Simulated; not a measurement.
**What other settings do to the phonons of (AgCl)3(AgBr)1 [001] superlattice, started as rocksalt type**

Aim: a phonon run on (AgCl)3(AgBr)1 [001] superlattice, started as rocksalt type at the usual settings, then tests of other inputs against it.

Program: an electronic-structure code. Level of theory: DFT PBEsol, scalar-relativistic, plane waves, PAW. Results are calculated unless marked as measured.

The structure was built from a prototype and need not be the compound's stable phase.

## 1. The structure

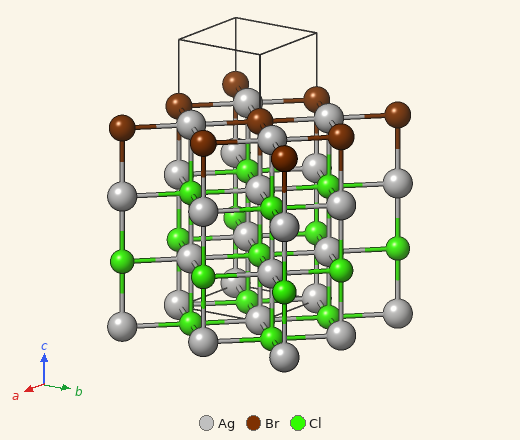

The cell as given, from a free direction (silver light grey, bromine brown, chlorine green). 2×2×1 cells are drawn. Some periodic images of atoms are drawn too.

## 2. Modes at Γ

The cell comes from relaxations at this level that are not shown. The zone centre is the only wavevector solved here; it holds the modes that light can see, as far as symmetry allows. The response to a homogeneous field gives the Born charges and the dielectric tensor, and its change with displacement the Raman tensors.

File input.yaml:

```yaml
crystal:
  lattice:
    - [2.7635219839, 2.7635219839, 0.0]
    - [-2.7635219839, 2.7635219839, 0.0]
    - [0.0, 0.0, 10.9556161161]
  atoms:
    - { symbol: Ag, position: [0.0, 0.0, 0.0062226078] }
    - { symbol: Ag, position: [0.5, 0.5, 0.25] }
    - { symbol: Ag, position: [0.0, 0.0, 0.4937773922] }
    - { symbol: Ag, position: [0.5, 0.5, 0.75] }
    - { symbol: Br, position: [0.0, 0.0, 0.75] }
    - { symbol: Cl, position: [0.5, 0.5, 0.0052695595] }
    - { symbol: Cl, position: [0.0, 0.0, 0.25] }
    - { symbol: Cl, position: [0.5, 0.5, 0.4947304405] }
kpoints:
  mp_grid: { grid: [8, 8, 4] }
hamiltonian:
  xc: pbesol
scf:
  occupations: { method: fixed }
output:
  eigenvalues: true
phonons:
  method: dfpt
  dielectric: true
  rigid_motions: translations
  raman: true
```

Command:

```sh
dft run input.yaml --threads 4 --pin off --max-ram 14336MiB --backend cpu --events-out ev --progress --plain --runs-dir out
```

Numbers of over 12 decimals in the logs are rounded to 6 here.

Output:

```text
Engine: dft, aarch64-unknown-linux-gnu
Pseudopotentials: kind: paw
Pseudopotential: Ag, paw, valence charge 19, recommended cutoff 420 eV (normal), Ag.paw
Pseudopotential: Br, paw, valence charge 7, recommended cutoff 420 eV (normal), Br.paw
Pseudopotential: Cl, paw, valence charge 7, recommended cutoff 420 eV (normal), Cl.paw
Functional definition: PBEsol
  exchange = pbesol_x
  correlation = pbesol_c
Crystal: 8 atoms, lattice volume = 167.337 Å³
Basis set: ecut = 420 eV, 3325 PW (Γ), exchange–correlation on 54×54×160 points (8 copies of the dense FFT grid, shifted against one another)
Bands: 63, of which v1, the nominal top of the filled ones, is band 52 counted from 1 (51 counted from 0)
Symmetry: 16 space group operations
k-points: 78 of 256 (irreducible under 2 space group operations, time reversal used)
Non-local potential: Ag, projectors of the file, l = 0: 3, l = 1: 2, l = 2: 2, l = 3: 1
Non-local potential: Br, projectors of the file, l = 0: 2, l = 1: 2, l = 2: 2
Non-local potential: Cl, projectors of the file, l = 0: 2, l = 1: 2, l = 2: 2
PAW form: soft (Blöchl's): semilocal exchange-correlation on the pseudo side does not see the compensation charge
PAW frozen core: Ag, regenerated for the run's functional, and the local potential with it (the file was generated under x = pbe(κ = 0.804, μ = 0.219515), c = pbe(β = 0.066725))
PAW frozen core: Br, regenerated for the run's functional, and the local potential with it (the file was generated under x = pbe(κ = 0.804, μ = 0.219515), c = pbe(β = 0.066725))
PAW frozen core: Cl, regenerated for the run's functional, and the local potential with it (the file was generated under x = pbe(κ = 0.804, μ = 0.219515), c = pbe(β = 0.066725))
PAW one-centre angular grid: Ag, 590 points (default); XC on 64 Gauss nodes
PAW one-centre angular grid: Br, 110 points (default); XC on 64 Gauss nodes
PAW one-centre angular grid: Cl, 110 points (default); XC on 64 Gauss nodes
Initial density: superposition of atomic densities (neutral atoms: chi_scale 0, normalization atom), corrected by the library's trained network
Initial wavefunctions: pseudopotential atomic-orbital guess
Functional: x = pbesol(κ = 0.804, μ = 0.123457), c = pbesol(β = 0.046)
SCF iter   1: F=—  HF=-36010.667385 eV  |F-HF|=—  |Δ(HF+E_count)|=         —  Δρ=7.50e-3  dr2=9.99e-2  ethr=1.77e-3  ⟨swp⟩=5.3  Hψ=14806  notcnv=0  defer=670
preconditioner: auto → Resta (q_TF=auto, 2.520 Å⁻¹)  ε∞=6.9  [insulator: Δε(μ)=0.362 eV  Ē_g=9.986 eV  n_scr=48 (ndim 8)  ℏωp=24.4 eV  f_vac=0.024  ε∞_Penn≈6.9]
SCF iter   2: F=—  HF=-36010.641276 eV  |F-HF|=—  |Δ(HF+E_count)|=   2.61e-2  Δρ=2.57e-3  dr2=1.36e-2  ethr=9.60e-5  ⟨swp⟩=2.0  Hψ=8151  notcnv=0  defer=702
SCF iter   3: F=—  HF=-36010.637663 eV  |F-HF|=—  |Δ(HF+E_count)|=   3.61e-3  Δρ=8.96e-4  dr2=1.44e-3  ethr=1.31e-5  ⟨swp⟩=2.0  Hψ=7303  notcnv=0  defer=702
SCF iter   4: F=—  HF=-36010.637574 eV  |F-HF|=—  |Δ(HF+E_count)|=   8.93e-5  Δρ=2.79e-4  dr2=1.16e-4  ethr=1.39e-6  ⟨swp⟩=2.5  Hψ=6960  notcnv=0  defer=651
SCF iter   5: F=—  HF=-36010.637643 eV  |F-HF|=—  |Δ(HF+E_count)|=   6.94e-5  Δρ=6.05e-5  dr2=5.93e-6  ethr=1.11e-7  ⟨swp⟩=2.4  Hψ=6603  notcnv=0  defer=520
SCF iter   6: F=—  HF=-36010.637695 eV  |F-HF|=—  |Δ(HF+E_count)|=   5.19e-5  Δρ=1.33e-5  dr2=2.82e-7  ethr=5.70e-9  ⟨swp⟩=2.0  Hψ=7033  notcnv=0  defer=480
SCF iter   7: F=—  HF=-36010.637695 eV  |F-HF|=—  |Δ(HF+E_count)|=   3.09e-7  Δρ=4.30e-6  dr2=2.64e-8  ethr=2.71e-10  ⟨swp⟩=2.0  Hψ=7472  notcnv=0  defer=480
SCF iter   8: F=—  HF=-36010.637695 eV  |F-HF|=—  |Δ(HF+E_count)|=   8.70e-9  Δρ=1.96e-6  dr2=4.92e-9  ethr=2.53e-11  ⟨swp⟩=2.0  Hψ=8249  notcnv=0  defer=480
SCF iter   9: F=—  HF=-36010.637695 eV  |F-HF|=—  |Δ(HF+E_count)|=  2.47e-10  Δρ=4.29e-7  dr2=2.91e-10  ethr=4.73e-12  ⟨swp⟩=2.0  Hψ=7933  notcnv=0  defer=480
SCF iter  10: F=-36010.637695 eV  HF=-36010.637695 eV  |F-HF|=7.28e-12  |Δ(HF+E_count)|=  2.91e-11  Δρ=8.67e-8  dr2=2.89e-11  ethr=1.00e-12  ⟨swp⟩=13.6  Hψ=32614  notcnv=0
SCF 1 converged in 10 iterations: F = -36010.637695 eV  dr2 = 2.89e-11
  greatest PAW one-centre occupation: 1.001 electrons in one spin orbital (limit 2), on the Ag atom at site 3 (counted from 0), in its partial waves of l = 0
DFPT response loops at Γ: preconditioner auto → Resta (q_TF=auto, 2.520 Å⁻¹)  ε∞=11.9 (no band partly filled); β = 1.00, the filter's whole step (`scf.mixing.beta` (0.50) is not read by the response loops at its default; to damp them type it under 1.00, their step now; it binds the ground state too); Broyden in place of MSR1
── the response to a field inside a basis, on 14×14×6 k-points: an SCF that follows is theirs, and a resumed run solves both again ──
Bands: 53, of which v1, the nominal top of the filled ones, is band 52 counted from 1 (51 counted from 0)
k-points: 84 of 1176
Initial density: handed on by an earlier stage of this run
Initial wavefunctions: pseudopotential atomic-orbital guess (no wavefunctions were taken with the density)
Eigensolver: Dense (84 Hₖ)
SCF iter   1: F=—  HF=-36010.292375 eV  |F-HF|=—  |Δ(HF+E_count)|=         —  Δρ=9.72e-4  dr2=5.49e-4  ethr=1.00e-1
preconditioner: auto → Resta (q_TF=auto, 2.520 Å⁻¹)  ε∞=12.4  [insulator: Δε(μ)=0.638 eV  Ē_g=7.226 eV  n_scr=48 (ndim 8)  ℏωp=24.4 eV  f_vac=0.018  ε∞_Penn≈12.4]
SCF iter   2: F=—  HF=-36010.292432 eV  |F-HF|=—  |Δ(HF+E_count)|=   5.74e-5  Δρ=4.38e-4  dr2=9.74e-5  ethr=5.28e-7
SCF iter   3: F=—  HF=-36010.292501 eV  |F-HF|=—  |Δ(HF+E_count)|=   6.89e-5  Δρ=1.65e-4  dr2=2.32e-5  ethr=9.36e-8
SCF iter   4: F=—  HF=-36010.292513 eV  |F-HF|=—  |Δ(HF+E_count)|=   1.19e-5  Δρ=2.44e-5  dr2=1.30e-6  ethr=2.23e-8
SCF iter   5: F=—  HF=-36010.292514 eV  |F-HF|=—  |Δ(HF+E_count)|=   6.93e-7  Δρ=7.91e-6  dr2=9.24e-8  ethr=1.25e-9
SCF iter   6: F=—  HF=-36010.292514 eV  |F-HF|=—  |Δ(HF+E_count)|=   1.32e-7  Δρ=1.90e-6  dr2=4.93e-9  ethr=8.88e-11
SCF iter   7: F=—  HF=-36010.292514 eV  |F-HF|=—  |Δ(HF+E_count)|=   4.38e-9  Δρ=1.00e-6  dr2=1.24e-9  ethr=4.74e-12
SCF iter   8: F=-36010.292514 eV  HF=-36010.292514 eV  |F-HF|=0.00e0  |Δ(HF+E_count)|=  7.28e-11  Δρ=1.39e-7  dr2=4.63e-11  ethr=1.20e-12
SCF 1 converged in 8 iterations: F = -36010.292514 eV  dr2 = 4.63e-11
  greatest PAW one-centre occupation: 1.001 electrons in one spin orbital (limit 2), on the Ag atom at site 0 (counted from 0), in its partial waves of l = 0
DFPT response loops at Γ: preconditioner auto → Resta (q_TF=auto, 2.520 Å⁻¹)  ε∞=9.7 (no band partly filled); β = 1.00, the filter's whole step (`scf.mixing.beta` (0.50) is not read by the response loops at its default; to damp them type it under 1.00, their step now; it binds the ground state too); Broyden in place of MSR1
DFPT response loops at Γ: mixed as the last ones told, above
SCF converged after 10 iterations
Free energy (F): -36010.637695 eV
Harris-Foulkes:  -36010.637695 eV  (|F-HF|=7.28e-12)
Internal energy: -36010.637695 eV  (E = F + TS)
E sigma→0 (E₀):  -36010.637695 eV
Fermi energy:    9.066088 eV
--- Per-component energies (eV) ---
  E_band       = -1386.956330
  E_kinetic    = 2728.628494
  E_local      = -12708.394523  (includes V_loc(G=0)·N_el)
  E_nonlocal   = 503.567497
  E_hartree    = 5576.726368
  E_xc         = -1306.173750
  E_vxc        = -1394.919166  (∫ρ·V_xc dr)
  E_paw        = -19480.250047  (= ΣΔE_a)
  E_vpaw       = -1669.292928  (= ΣTr[D̂ρ^β])
  E_aug_tail   = 0.001477  (compensation charges beyond the density's cutoff)
  E_ewald      = -11326.361735
  E_core_change = 1.618523  (= ΣΔE_core)
  E_smearing   = -0.000000  (= −TS)
  E_closure    = 0.000000  (closes the sum)
  Σ components = -36010.637695   (vs F -36010.637695, Δ=0.00e0)
--- Band table (eV; the first three rows and the last of 78) ---
  k-point 0: bands = [... 48 lower, 6.9495, 6.9495, 7.2758, 7.2883, 9.4930, 10.7334, 12.1436, 12.4074, ... 7 higher]
  k-point 1: bands = [... 48 lower, 6.9028, 6.9028, 7.2273, 7.2501, 9.8167, 10.8767, 11.6305, 12.0521, ... 7 higher]
  k-point 2: bands = [... 48 lower, 6.8817, 7.0583, 7.0911, 7.1865, 10.5326, 10.7556, 11.2044, 11.5511, ... 7 higher]
  k-point 77: bands = [... 48 lower, 6.8499, 7.1789, 7.2062, 7.2700, 11.1372, 11.6436, 11.8080, 11.8249, ... 7 higher]
--- Phonons (Γ-DFPT): 12 representative perturbations + reference, on 78 of 256 k-points (Σ response iterations 42) ---
  k mesh reduced under 2 symmetry operations, with k and −k counted as one. Each operation leaves every solved perturbation unchanged. A smaller set is not considered because the run solves the response to a homogeneous field
  ASR residual: 8.373e-5 → 0.000e0 eV/Å²; symmetrization residual: 1.001e-5 eV/Å²
  ASR residual per site (eV/Å²): 2.79e-5 1.82e-5 2.79e-5 4.75e-6 8.37e-5 3.41e-6 7.52e-5 3.41e-6
  Γ frequencies (cm⁻¹): 0.00 0.00 0.00 21.94 21.94 22.69 22.69 30.22 30.22 46.27 76.57 90.66 99.70 99.70 105.14 119.32 119.32 124.67 124.67 138.39 138.39 146.15 163.39 193.02
  ε∞ (high-frequency dielectric tensor):
        5.764629     0.000000     0.000000
        0.000000     5.764629     0.000000
        0.000000     0.000000     5.802706
  ε⁰ (static dielectric tensor: ions relaxed, cell fixed):
       14.219347    -0.000000    -0.000000
       -0.000000    14.219347     0.000000
       -0.000000     0.000000    12.345589
  ε⁰ − ε∞ (ionic part):
        8.454718    -0.000000    -0.000000
       -0.000000     8.454718     0.000000
       -0.000000     0.000000     6.542883
  softest optical mode at Γ: 21.94 cm⁻¹; the repairs (sum rule, projections) moved no ω² at Γ by more than (1.56 cm⁻¹)²
  Born effective charges Z* (e; rows j = field, columns β = displacement):
    site 0:
         1.43897    0.00000   -0.00000
        -0.00000    1.43897    0.00000
         0.00000    0.00000    1.44298
    site 1:
         1.41798    0.00000    0.00000
        -0.00000    1.41798    0.00000
         0.00000    0.00000    1.47642
    site 2:
         1.43897    0.00000    0.00000
        -0.00000    1.43897   -0.00000
        -0.00000   -0.00000    1.44298
    site 3:
         1.45689    0.00000    0.00000
        -0.00000    1.45689    0.00000
         0.00000    0.00000    1.36614
    site 4:
        -1.37664    0.00000    0.00000
         0.00000   -1.37664    0.00000
         0.00000    0.00000   -1.20336
    site 5:
        -1.47884   -0.00000    0.00000
        -0.00000   -1.47884    0.00000
         0.00000   -0.00000   -1.52218
    site 6:
        -1.41850    0.00000    0.00000
         0.00000   -1.41850    0.00000
         0.00000    0.00000   -1.48080
    site 7:
        -1.47884   -0.00000    0.00000
        -0.00000   -1.47884   -0.00000
         0.00000    0.00000   -1.52218
  Z* charge neutrality: 3.858e-2 e pre-enforcement
  solved inside a basis spanned on kpoints, on 14×14×6 k-points: ε∞ is read to err by 2.7e-2, Z* by 2.7e-2 e (field_mesh: kpoints solves on kpoints); Z* is corrected for what the basis lacks
  Raman tensors (in the event stream and the table raman_tensors.tsv): an entry may err by 1.7e-1 Å², one of the second-order susceptibility by 1.0e-18 pm/V (basis, points and sum rule); their sum over the sites missed zero by 5.551e-17 Å² ahead of its enforcement
  optical modes at Γ without the LO–TO term, one row a degenerate level:
      ω (cm⁻¹)  modes    IR ((D/Å)²/amu)  static Raman (Å⁴/amu)  depolarisation
         21.94      2             0.0074                 0.0000               —
         22.69      2             0.0000                 0.0112           0.750
         30.22      2             0.0203                 0.0000               —
         46.27      1             0.0762                 0.0000               —
         76.57      1             0.3856                 0.0000               —
         90.66      1             0.0000                 0.0378           0.500
         99.70      2            12.6335                 0.0000               —
        105.14      1             2.8508                 0.0000               —
        119.32      2             0.0000                 0.4549           0.750
        124.67      2             0.2772                 0.0000               —
        138.39      2             0.0076                 0.0000               —
        146.15      1             3.2741                 0.0000               —
        163.39      1             0.0000                 0.0460           0.738
        193.02      1             0.0303                 0.0000               —
  optical modes at Γ + LO–TO along q̂ = [1.0000, 0.0000, 0.0000]:
      ω (cm⁻¹)  modes    IR ((D/Å)²/amu)  static Raman (Å⁴/amu)  depolarisation
         21.94      1             0.0037                 0.0000               —
         22.01      1             0.0006                 0.0000               —
         22.69      2             0.0000                 0.0112           0.750
         30.22      1             0.0101                 0.0000               —
         30.37      1             0.0016                 0.0000               —
         46.27      1             0.0762                 0.0000               —
         76.57      1             0.3856                 0.0000               —
         90.66      1             0.0000                 0.0378           0.500
         99.70      1             6.3167                 0.0000               —
        105.14      1             2.8508                 0.0000               —
        119.32      2             0.0000                 0.4549           0.750
        123.89      1             0.0523                 0.0000               —
        124.67      1             0.1386                 0.0000               —
        138.34      1             0.0104                 0.0000               —
        138.39      1             0.0038                 0.0000               —
        146.15      1             3.2741                 0.0000               —
        156.36      1             6.4082                 0.0000               —
        163.39      1             0.0000                 0.0460           0.738
        193.02      1             0.0303                 0.0000               —
  optical modes at Γ + LO–TO along q̂ = [0.0000, 1.0000, 0.0000]:
      ω (cm⁻¹)  modes    IR ((D/Å)²/amu)  static Raman (Å⁴/amu)  depolarisation
         21.94      1             0.0037                 0.0000               —
         22.01      1             0.0006                 0.0000               —
         22.69      2             0.0000                 0.0112           0.750
         30.22      1             0.0101                 0.0000               —
         30.37      1             0.0016                 0.0000               —
         46.27      1             0.0762                 0.0000               —
         76.57      1             0.3856                 0.0000               —
         90.66      1             0.0000                 0.0378           0.500
         99.70      1             6.3167                 0.0000               —
        105.14      1             2.8508                 0.0000               —
        119.32      2             0.0000                 0.4549           0.750
        123.89      1             0.0523                 0.0000               —
        124.67      1             0.1386                 0.0000               —
        138.34      1             0.0104                 0.0000               —
        138.39      1             0.0038                 0.0000               —
        146.15      1             3.2741                 0.0000               —
        156.36      1             6.4082                 0.0000               —
        163.39      1             0.0000                 0.0460           0.738
        193.02      1             0.0303                 0.0000               —
  optical modes at Γ + LO–TO along q̂ = [0.0000, 0.0000, 1.0000]:
      ω (cm⁻¹)  modes    IR ((D/Å)²/amu)  static Raman (Å⁴/amu)  depolarisation
         21.94      2             0.0074                 0.0000               —
         22.69      2             0.0000                 0.0112           0.750
         30.22      2             0.0203                 0.0000               —
         47.04      1             0.0141                 0.0000               —
         78.58      1             0.0505                 0.0000               —
         90.66      1             0.0000                 0.0378           0.500
         99.70      2            12.6335                 0.0000               —
        119.32      2             0.0000                 0.4549           0.750
        119.71      1             0.6132                 0.0000               —
        124.67      2             0.2772                 0.0000               —
        138.39      2             0.0076                 0.0000               —
        163.39      1             0.0000                 0.0460           0.738
        178.89      1             5.5792                 0.0000               —
        193.63      1             0.3601                 0.0000               —
```

Wall time 28 min (4 threads of Arm Neoverse V2, shared host); peak memory 4.2 GiB; 1.8 h of CPU time.

The column dr2 measures how far the density is from self-consistency, as an energy; F and HF (Harris–Foulkes) agree once it is small.

This step gave:

```
gap on the k-mesh                                       : 0.4269 eV
volume per atom                                         : 20.92 Å³
sum-rule residual before enforcement                    : 8.37e-5 eV/Å²
miss of the charge sum rule                             : 0.03858 e
estimated error of the dielectric tensor                : 0.02670
estimated error of the Born charges                     : 0.02726 e
point group                                             : 4/mmm
highest optical mode at the zone centre (no LO-TO term) : 193.0 cm⁻¹
lowest optical zone-centre mode                         : 21.94 cm⁻¹
mean high-frequency dielectric constant                 : 5.777
largest Born charge (third of the trace)                : -1.493 e
mean static dielectric constant                         : 13.59
top of the zone-centre spectrum with the field          : 193.6 cm⁻¹
```

[end of part 1 of 2]

[Logs are printed without paths, hosts, clocks, repeated set-up lines and the standing remarks that a program may print on its own settings, such as how far it seeks lower states.]

[Hosts, paths, dates, database ids (printed as entryN), source tags and the programs' standing remarks are cut or masked in the printed files.]
